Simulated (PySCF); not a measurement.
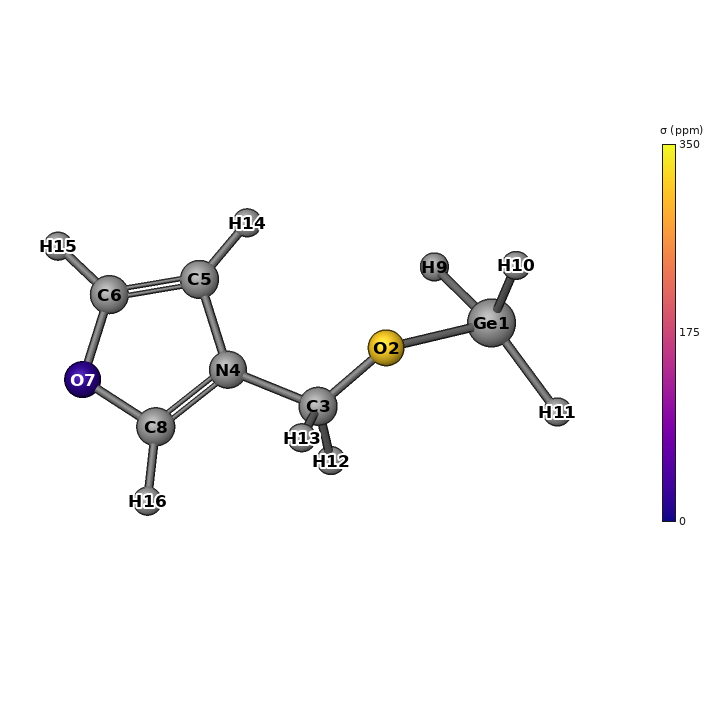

Atoms are coloured by their isotropic NMR shieldings (O only, the others grey). The species has charge +1 and is a spin singlet. Geometry: a frame of a GFN2-xTB molecular-dynamics simulation, not a minimum. Level of theory: GIAO PBE0/pcSseg-1 NMR shielding, non-relativistic, gas phase (PySCF 2.14.0).

List the isotropic NMR shieldings of the O atoms.

```csv
atom,σ (ppm)
O2,314.1
O7,21.5
```

The PBE0/pcSseg-1 NMR shielding run behind this (16 atoms in its input) took 82 s on one thread (processor not recorded).
